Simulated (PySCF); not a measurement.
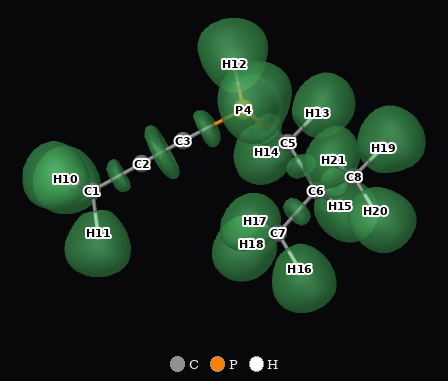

C$_{7}$H$_{13}$P (SMILES CC#CPCC(C)C). Isosurface of the ELF at 0.85 (green), seen at a tilt. Core shells and regions of very low density are left out.

Geometry: PBE0-D3(BJ)/def2-SVP.

The calculation used PBE0/pcSseg-1, SCF density, gas phase, non-relativistic (PySCF 2.14.0).

The calculation's input:

```
{"job": {"kind": "nmr", "xc": "PBE0", "basis": "pcSseg-1"}, "charge": 0, "multiplicity": 1}
C      4.538918    -0.431710    -0.347574
C      3.267243    -0.378988     0.350444
C      2.197501    -0.341221     0.931940
P      0.663108    -0.107099     1.782028
C     -0.563488    -0.857330     0.581052
C     -1.167170     0.138649    -0.415412
C     -0.107661     0.777691    -1.306707
C     -2.019711     1.194722     0.279818
H      4.895189    -1.467745    -0.461462
H      5.312668     0.135802     0.193428
H      4.449003     0.006162    -1.354370
H      0.764700    -1.248016     2.634691
H     -1.364400    -1.275905     1.214303
H     -0.090464    -1.700542     0.054458
H     -1.836336    -0.454946    -1.065595
H     -0.573710     1.409427    -2.078785
H      0.572932     1.417615    -0.720952
H      0.510138     0.018405    -1.810364
H     -2.827210     0.734906     0.871330
H     -2.483925     1.872013    -0.453545
H     -1.411108     1.807892     0.964217
```

Run with:

```sh
OMP_NUM_THREADS=1 python probes_run.py task.json out
```

Where are the electrons localised?

The surface consists of five regions between bonded C–C atoms (shared pairs), two regions between bonded C–P atoms (shared pairs), 13 regions around hydrogen nuclei and one lobe on P, pointing away from the bonds (lone pairs). Along the contacts the grid gives the following. C–C (1.22 Å): the ELF peaks at about 0.85 between the atoms; a multiple bond. C–P (1.77 Å): the ELF peaks at about 0.95 between the atoms; localised, covalent bonding.

Cost: the PBE0/pcSseg-1 NMR shielding run behind this (21 atoms in its input) needed 49 s of wall time on one thread of Arm Neoverse V1, with a peak memory of 0.96 GiB. The host was shared with other jobs.
